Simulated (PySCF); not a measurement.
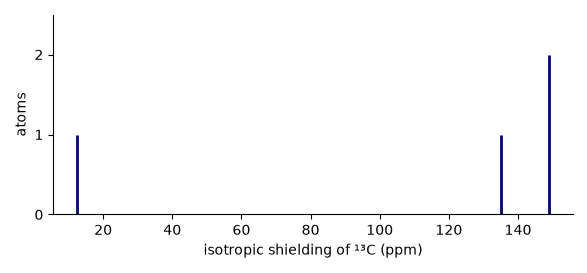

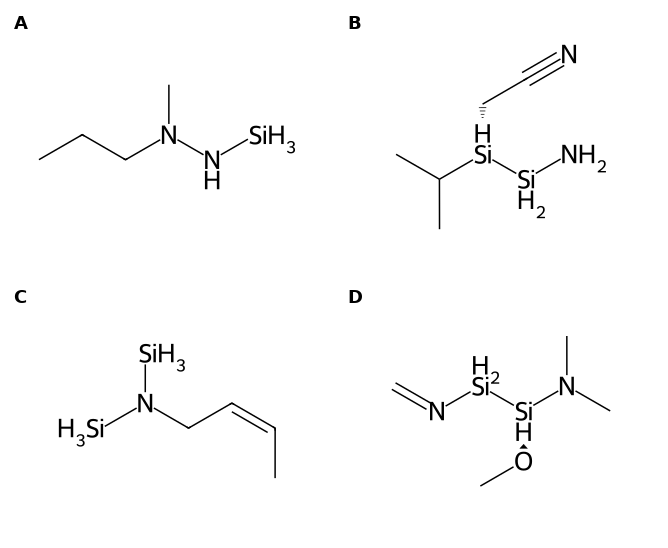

The sticks are computed shieldings of one of the molecules, for one fixed geometry (GFN2-xTB) with near-equal lines merged to their mean. Low shielding means a high chemical shift. Method: GIAO PBE0/pcSseg-1 NMR shielding, non-relativistic, gas phase (PySCF 2.14.0).

Match the spectrum to a structure.

Answer. D, `C=N[SiH2][Si@H](OC)N(C)C`. Its 4 C atoms give lines at 12.4, 134.9, 149.0 (2 atoms) ppm.

The geometry is semi-empirical. Around Si such bond lengths and angles can be off by a tenth of an ångström or more and by several degrees, and values that hang on the shape move with them.

Time and hardware: 4 timed runs behind this (PBE0/pcSseg-1 NMR shielding) took 42 to 61 s of wall time each, on one thread of various Arm Neoverse and Intel Xeon processors. Shared hosts.
